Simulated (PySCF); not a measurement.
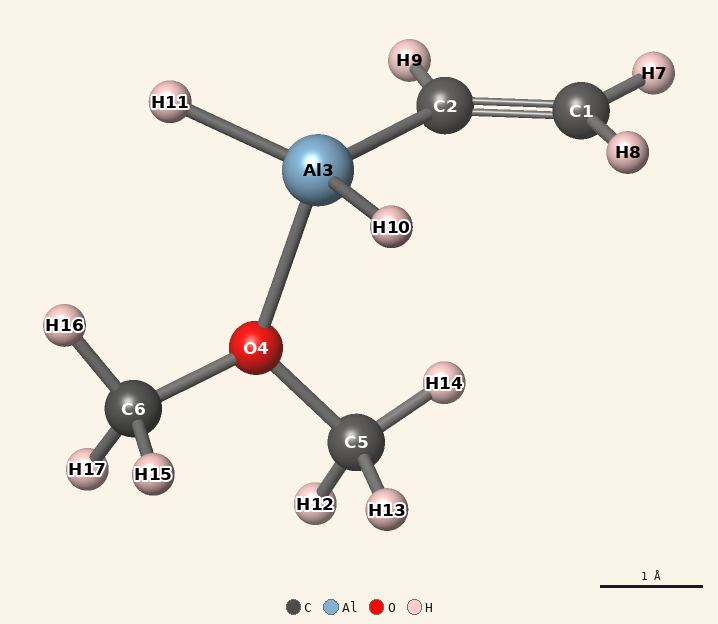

Computed geometry: PBE0-D3(BJ)/def2-SVP optimisation. No frequency run is at hand to confirm it as a minimum.

What are the angles C1–C2–Al3, C2–C1–H7, C2–C1–H8, C2–Al3–O4, C2–Al3–H10, C2–Al3–H11, Al3–C2–H9, Al3–O4–C5, Al3–O4–C6, O4–Al3–H10, O4–C5–H13, O4–C6–H17?

```tsv
angle	degrees
C1–C2–Al3	122.2
C2–C1–H7	123.3
C2–C1–H8	121.6
C2–Al3–O4	101.0
C2–Al3–H10	114.2
C2–Al3–H11	119.9
Al3–C2–H9	122.3
Al3–O4–C5	118.5
Al3–O4–C6	119.5
O4–Al3–H10	99.4
O4–C5–H13	110.4
O4–C6–H17	109.6
```

Run time: the PBE0-D3(BJ)/def2-SVP geometry optimisation behind this (17 atoms in its input) took 2.3 min on one thread (processor not recorded).
